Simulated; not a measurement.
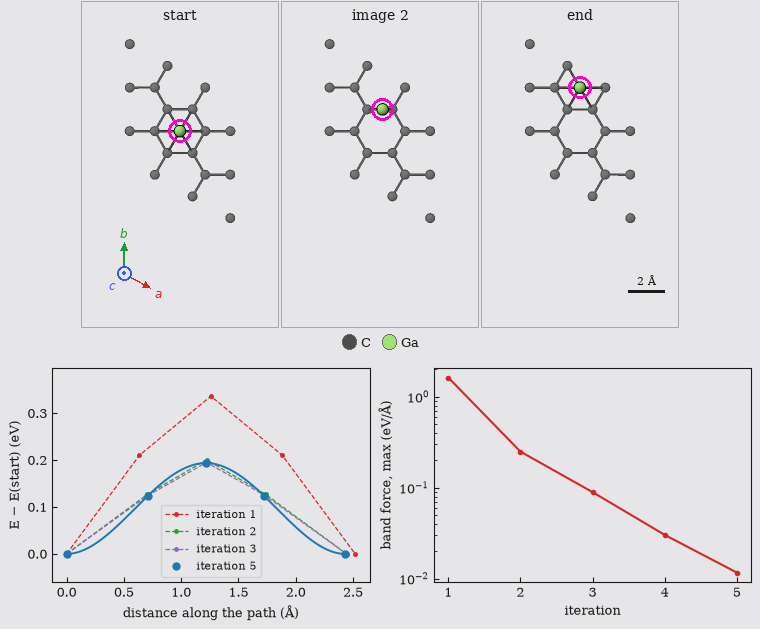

NEB run on Ga on graphene monolayer (19 atoms in the cell). Images are numbered from 0 (start) to 4 (end). The plot follows the band through its iterations. A ball-and-stick model of the simulation cell, with the vacuum cut short (origin moved), seen along the c axis. The moving atom is ringed, with any periodic copies. Bonds to atoms that aren't drawn are left out.

The calculation used DFT PBEsol, scalar-relativistic, plane waves, PAW. Settings: plane-wave cutoff 420 eV; k-point mesh 2 × 2 × 1; Gaussian smearing 0.05 eV; spin collinear; 3 movable images; climbing image; force threshold 0.03 eV/Å; iteration limit 75; starting path by image-dependent pair potential.

Q: Judge this run.

A: The run is converged, with reservations. The band converged in 5 iterations. The largest component of the band force went from 1.6 to 0.012 eV/Å. The climbing image converged on the top of the path. A check of its curvatures didn't confirm a first-order saddle. The first iteration put the highest image at 0.336 eV. The two ends have the same energy, and the highest point, image 2, lies 0.194 eV above the start.

Limits of the set-up: the k-point mesh may be coarse for a cell with partly filled bands; the periodic images lie only 7.4 Å apart, so the values are limited by the cell's size.

Cost: 3.2 min on 2 threads of Arm Neoverse V2 (shared host), peak memory 1.7 GiB.
